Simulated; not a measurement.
Density-of-states calculation of LaS

- system: LaS (2 atoms in the cell)
- method: DFT PBE, spin-orbit coupling, plane waves, PAW

The structure was built on a prototype by a generator; it need not be a known phase.

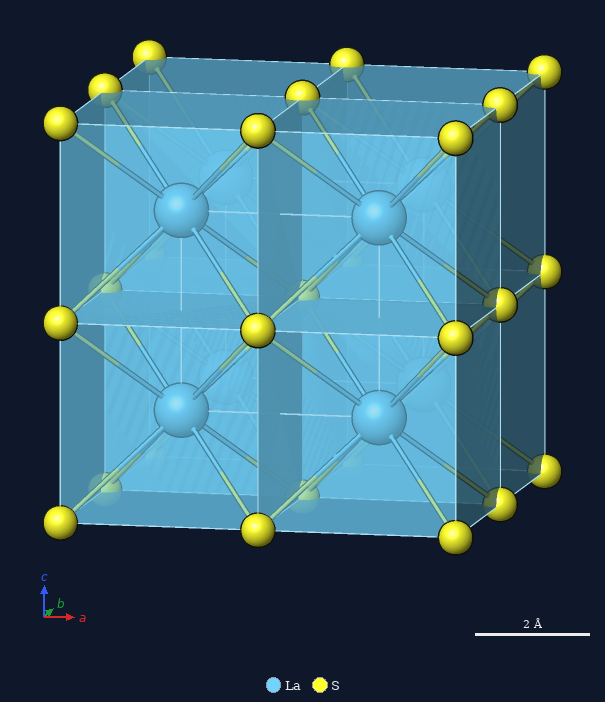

The input geometry (polyhedral view of the cell of the calculation, seen slightly off an axis; polyhedra are completed across the faces of the cell). An atom can appear more than once, as a periodic image.

**Input**
```yaml
crystal:
  lattice:
    - [3.5778818608, 0.0, 0.0]
    - [0.0, 3.5778818608, 0.0]
    - [0.0, 0.0, 3.5778818608]
  atoms:
    - { symbol: La, position: [0.0, 0.0, 0.0] }
    - { symbol: S, position: [0.5, 0.5, 0.5] }
basis:
  ecutwfc: 420
  ecutrho_ratio: 4
kpoints:
  mp_grid: { grid: [10, 10, 10] }
hamiltonian:
  xc: pbe
scf:
  occupations: { method: gaussian, width: 0.05 }
output:
  forces: true
  stress: true
  eigenvalues: true
  populations: true
  hubbard: { sites: [{ species: La, l: f }] }
  dos: { projected: true, de: 0.02 }
  write_density: true
  write_potential: true
  elf: true
  volumetric_format: npy
magnetization:
  noncollinear: true
  spin_orbit: true
```

Machine: 2 threads of Arm Neoverse V1, 24 GiB of memory available, shared host.

Launched with:
```bash
dft run input.yaml --threads 2 --pin off --max-ram 2662MiB --backend cpu --events-out ev --progress --plain --runs-dir out
```

**What the program printed**
```
La: projections on atomic orbitals take those of the free atom [Kr 4d10] 4f0 5s2 5p6 5d1 6s2, of charge +0.00 (hamiltonian.pseudopotentials.projection_atoms); the dataset's partial waves leave at most 8.5e-6 of an orbital's norm unspanned inside its sphere
Engine: dft, aarch64-unknown-linux-gnu
Pseudopotentials: kind: paw_fr
Pseudopotential: La, paw_fr, valence charge 11, recommended cutoff 420 eV (normal), La.paw#standard-fr
Pseudopotential: S, paw_fr, valence charge 6, recommended cutoff 420 eV (normal), S.paw#standard-fr
Functional definition: PBE
  parameter kappa = 0.804
  parameter beta = 0.06672455060314922
  exchange = pbe_x(kappa = kappa, mu = beta*pi^2/3)
  correlation = pbe_c(beta = beta)
non-collinear run that drives no moment, with spin-orbit: no starting moment large enough to seed its density (crystal.atoms[].spin), no starting occupations that ask for one, no magnetisation constraint and no magnetic field, so the semilocal B_xc is pinned to zero
Crystal: 2 atoms, lattice volume = 45.801 Å³
Basis set: ecut = 420 eV, 895 PW (Γ), exchange–correlation on 48×48×48 points (8 copies of the dense FFT grid, shifted against one another)
Bands: 26, of which v1, the nominal top of the filled ones, is band 17 counted from 1 (16 counted from 0)
Symmetry: 48 space group operations + 48 with time reversal
Magnetic group: BNS 221.93 (UNI 1595), of the structure as read, at distance tolerance 3.6e-5 Å
k-points: 56 of 1000
Projection manifold: j_resolved (fully-relativistic pseudo-atomic orbitals)
Non-local potential: La, projectors of the file, l = 0: 3, l = 1: 4, l = 2: 4, l = 3: 6
Non-local potential: S, projectors of the file, l = 0: 2, l = 1: 4, l = 2: 4
PAW form: soft (Blöchl's): semilocal exchange-correlation on the pseudo side does not see the compensation charge
PAW one-centre angular grid: La, 590 points (default); XC on 64 Gauss nodes
PAW one-centre angular grid: S, 110 points (default); XC on 64 Gauss nodes
Initial density: superposition of atomic densities (chi_scale 0.1, normalization cell, long waves kept (reshape's long-wave potential 0.00 eV rms))
Initial wavefunctions: pseudopotential atomic-orbital guess
Functional: x = pbe(κ = 0.804, μ = 0.2195149727645171), c = pbe(β = 0.06672455060314922)
SCF iter   1: F=—  HF=-7161.411007 eV  |F-HF|=—  |Δ(HF+E_count)|=         —  Δρ=3.28e-2  dr2=9.14e-1  dr2_m=0.00e0 (ungated)  ethr=3.10e-3  |M|=0.00e0 ∫|m|=0.00e0 μB  |m|>n=0.0e0 m-floor=0.0e0 τ_xc=0.0e0  β_m=0.30  ⟨swp⟩=4.6  Hψ=3748  notcnv=0
preconditioner: auto → none  [metal: Δε(μ)=0.026 eV  Ē_g=11.015 eV  σ=0.050 eV  W_gap=0.28  n_scr=6 (ndim 8)  ℏωp=21.3 eV  f_vac=0.000  D(μ)=2.72/eV (n_scr^D=26)  sad-step TF]
SCF iter   2: F=—  HF=-7161.265527 eV  |F-HF|=—  |Δ(HF+E_count)|=   1.45e-1  Δρ=2.14e-2  dr2=3.53e-1  dr2_m=0.00e0 (ungated)  ethr=3.10e-3  |M|=0.00e0 ∫|m|=0.00e0 μB  |m|>n=0.0e0 m-floor=0.0e0 τ_xc=0.0e0  β_m=0.54  ⟨swp⟩=3.1  Hψ=1314  notcnv=0  defer=150
SCF iter   3: F=—  HF=-7161.178081 eV  |F-HF|=—  |Δ(HF+E_count)|=   8.74e-2  Δρ=3.69e-3  dr2=6.85e-3  dr2_m=0.00e0 (ungated)  ethr=2.08e-3  |M|=0.00e0 ∫|m|=0.00e0 μB  |m|>n=0.0e0 m-floor=0.0e0 τ_xc=0.0e0  β_m=0.64  ⟨swp⟩=2.5  Hψ=1107  notcnv=0  defer=150
SCF iter   4: F=—  HF=-7161.176751 eV  |F-HF|=—  |Δ(HF+E_count)|=   1.33e-3  Δρ=1.16e-3  dr2=6.15e-4  dr2_m=0.00e0 (ungated)  ethr=4.03e-5  |M|=0.00e0 ∫|m|=0.00e0 μB  |m|>n=0.0e0 m-floor=0.0e0 τ_xc=0.0e0  β_m=0.60  ⟨swp⟩=3.4  Hψ=1527  notcnv=0  defer=152
SCF iter   5: F=—  HF=-7161.176581 eV  |F-HF|=—  |Δ(HF+E_count)|=   1.70e-4  Δρ=2.47e-4  dr2=4.06e-5  dr2_m=0.00e0 (ungated)  ethr=3.62e-6  |M|=0.00e0 ∫|m|=0.00e0 μB  |m|>n=0.0e0 m-floor=0.0e0 τ_xc=0.0e0  β_m=0.79  ⟨swp⟩=2.7  Hψ=1284  notcnv=0  defer=152
SCF iter   6: F=—  HF=-7161.176570 eV  |F-HF|=—  |Δ(HF+E_count)|=   1.08e-5  Δρ=2.59e-5  dr2=2.87e-7  dr2_m=0.00e0 (ungated)  ethr=2.39e-7  |M|=0.00e0 ∫|m|=0.00e0 μB  |m|>n=0.0e0 m-floor=0.0e0 τ_xc=0.0e0  β_m=0.85  ⟨swp⟩=2.4  Hψ=1160  notcnv=0  defer=152
SCF iter   7: F=-7161.176570 eV  HF=-7161.176570 eV  |F-HF|=6.18e-10  |Δ(HF+E_count)|=   6.37e-8  Δρ=2.07e-6  dr2=1.09e-9  dr2_m=0.00e0 (ungated)  ethr=5.88e-10  |M|=0.00e0 ∫|m|=0.00e0 μB  |m|>n=0.0e0 m-floor=0.0e0 τ_xc=0.0e0  ⟨swp⟩=16.5  Hψ=6029  notcnv=0
SCF 1 converged in 7 iterations: F = -7161.176570 eV  dr2 = 1.09e-9
  greatest PAW one-centre occupation: 0.971 electrons in one spin orbital (limit 2), on the La atom at site 0 (counted from 0), in its partial waves of l = 0
SCF converged after 7 iterations
Magnetization: |M| = 0.0000 μB,  M = (+0.0000, +0.0000, +0.0000) μB
Absolute magnetization: 0.0000 μB (∫|m|)
  site 0: m = (+0.0000, +0.0000, +0.0000) μB, |m| = 0.0000 μB  (R = 1.28 Å)
  site 1: m = (+0.0000, +0.0000, +0.0000) μB, |m| = 0.0000 μB  (R = 1.28 Å)
Free energy (F): -7161.176570 eV
Harris-Foulkes:  -7161.176570 eV  (|F-HF|=6.18e-10)
Internal energy: -7161.172776 eV  (E = F + TS)
E sigma→0 (E₀):  -7161.174673 eV
Entropy (-TS):   -0.003794 eV (-1.897 meV/atom)
Fermi energy:    12.990403 eV
--- Per-component energies (eV) ---
  E_band       = 1.808839
  E_kinetic    = 302.200908
  E_local      = -316.979382  (includes V_loc(G=0)·N_el)
  E_nonlocal   = 123.484093
  E_hartree    = 99.776514
  E_xc         = -238.329406
  E_vxc        = -237.621194  (∫ρ·V_xc dr)
  E_paw        = -6021.914001  (= ΣΔE_a)
  E_vpaw       = -68.828300  (= ΣTr[D̂ρ^β])
  E_aug_tail   = 0.000001  (compensation charges beyond the density's cutoff)
  E_ewald      = -1109.411502
  E_smearing   = -0.003794  (= −TS)
  E_closure    = -0.000000  (closes the sum)
  Σ components = -7161.176570   (vs F -7161.176570, Δ=0.00e0)
--- Forces (eV/Å), atoms counted from 1 ---
  atom   1  La    -0.00000000     0.00000000     0.00000000
  atom   2  S      0.00000000    -0.00000000     0.00000000
  max |Σ_I F_I| component: 1.45e-29 eV/Å
--- Stress (GPa, compression-positive) ---
        0.012219       0.000000       0.000000
        0.000000       0.012219      -0.000000
        0.000000      -0.000000       0.012219
  P = ⅓ Tr σ = 0.0122 GPa (0.122 kbar)
--- Band table (eV; the first three rows and the last of 56) ---
  k-point 0: bands = ["-20.2024", "-20.2024", "-5.2016", "-5.2016", "-2.7108", "-2.7108", "-2.7108", "-2.7108", "-0.9694", "-0.9694", "10.3489", "10.3489", "10.5767", "10.5767", "10.5767", "10.5767", "11.3290", "11.3290", "11.3290", "11.3290", "14.4694", "14.4694", "14.5424", "14.5424", "14.5424", "14.5424"]
  k-point 1: bands = ["-20.1909", "-20.1909", "-5.2422", "-5.2422", "-2.8877", "-2.8877", "-2.6948", "-2.6948", "-0.7688", "-0.7688", "9.8855", "9.8855", "10.3713", "10.3713", "10.4961", "10.4961", "11.4042", "11.4042", "11.8483", "11.8483", "14.4553", "14.4553", "14.5105", "14.5105", "14.5489", "14.5489"]
  k-point 2: bands = ["-20.1603", "-20.1603", "-5.3655", "-5.3655", "-3.2108", "-3.2108", "-2.6523", "-2.6523", "-0.3508", "-0.3508", "8.9114", "8.9114", "10.1675", "10.1675", "10.2834", "10.2834", "11.6207", "11.6207", "12.8101", "12.8101", "14.3774", "14.3774", "14.4582", "14.4582", "14.5719", "14.5719"]
  k-point 55: bands = ["-19.8558", "-19.8558", "-5.8496", "-5.8496", "-3.5525", "-3.5525", "-3.5525", "-3.5525", "0.2445", "0.2445", "7.0669", "7.0669", "7.0928", "7.0928", "7.0928", "7.0928", "14.5196", "14.5196", "14.5196", "14.5196", "14.6845", "14.6845", "14.7398", "14.7398", "14.9793", "14.9793"]
--- Löwdin populations: 2 sites ---
  site symbol       q [e]
     0     La     10.7555
     1      S      6.1990
  spilling = 0.002677 (of n_electrons = 17.000000)
--- Occupation matrices: 1 shell (Löwdin-built; ε = 2.00e-2, provisional) ---
  La0 f_4F: site group Oh (m-3m)
  La0 f_4F spinor Tr n = 0.2263  λ = 0.010 0.010 0.010 0.010 0.010 0.010 0.016 0.016 0.018 0.018 0.018 0.018 0.033 0.033  [14× z3 0.14 (T1u 0.43) G3/2u(0.57)]
  Tr n, λ and their labels are of the run-group-symmetrised matrices; stabiliser: 96 of 96 elements of G0×{1,Θ} (closed), max defect 1.1e-16 at τ = 4.2e-3
```

**File populations.tsv**
```
# site	symbol	l	j	q
# orbitals = lowdin
# n_electrons = 17.000000
# spilling = 0.002677
# projection_atom_La: [Kr 4d10] 4f0 5s2 5p6 5d1 6s2
0	La	0_5S	0.5	1.914225
0	La	0_6S	0.5	0.421362
0	La	1_5P	0.5	1.977228
0	La	1_5P	1.5	3.941289
0	La	2_5D	1.5	0.922619
0	La	2_5D	2.5	1.352501
0	La	3_4F	2.5	0.100536
0	La	3_4F	3.5	0.125778
1	S	0_3S	0.5	1.636011
1	S	1_3P	0.5	1.526504
1	S	1_3P	1.5	3.036442
```

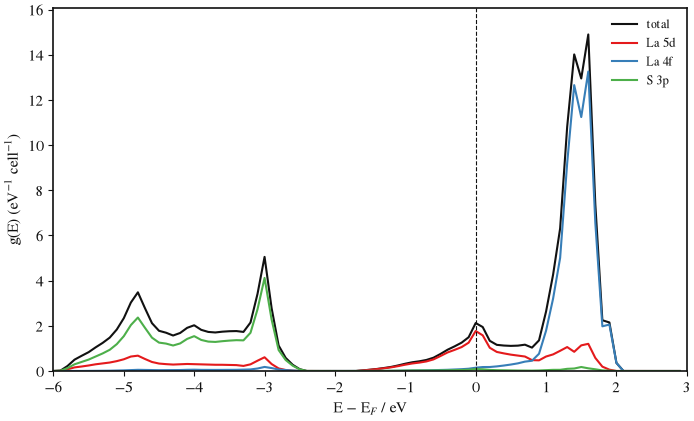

Density of states (projected on Löwdin-orthogonalised atomic shells), with energies from the Fermi level. There are states at the Fermi level: a metal at this level of theory.

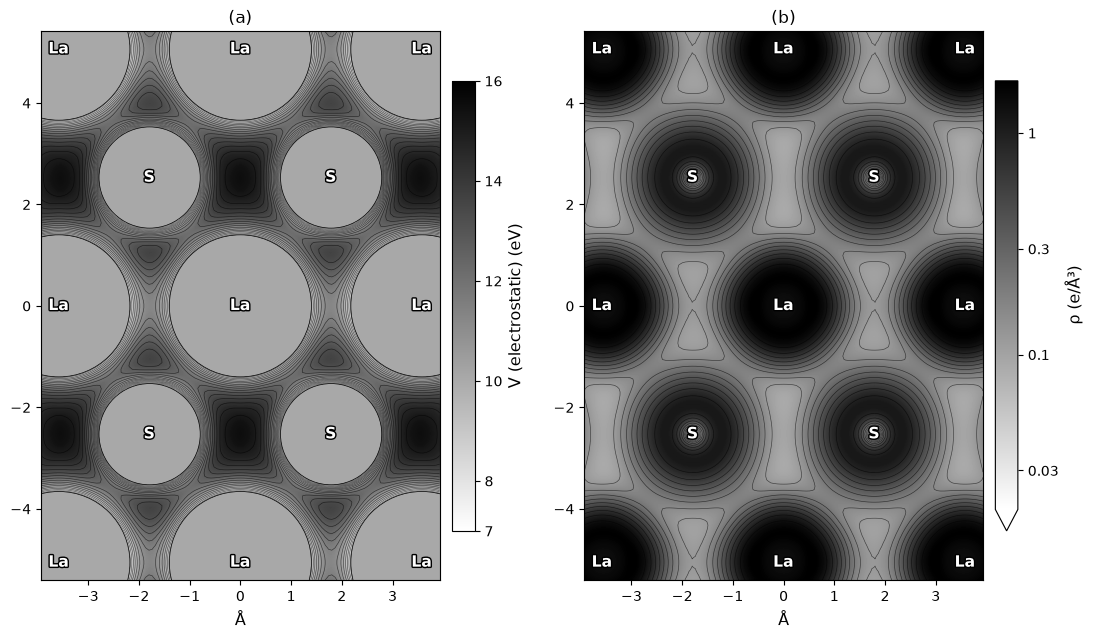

(a) electrostatic potential (local pseudopotential plus Hartree) felt by an electron; (b) valence pseudo-density on the (110) plane of the conventional cell. Grey discs, where drawn, cover atomic cores. La–S (3.10 Å): ρ at the midpoint is about 0.18 e/Å³. Away from the nuclei the density in this plane falls to 0.09 e/Å³ at its lowest. Outside the cores the potential energy rises away from the atoms and is highest about 1.8 Å from the nearest atoms; outside the discs it spans about 8 eV, and its zero is arbitrary. In a PAW calculation such maps are meaningful between the atoms, not at the nuclei.

**Results in brief**

- outcome: converged
- space group (tolerance 0.01 Å): Pm-3m (221)
- electrons treated: 17
- free energy: −7161.1766 eV
- Fermi energy: 12.990 eV
- gap on the k-point mesh: none (metallic)
- net moment of the cell: 0.00 μB
- integrated absolute moment: 0.00 μB
- pressure: 0.01 GPa
- largest force (length of the vector): under 0.001 eV/Å
- wall time: 9.6 s (CPU time 19 s)
- peak memory: 0.5 GiB
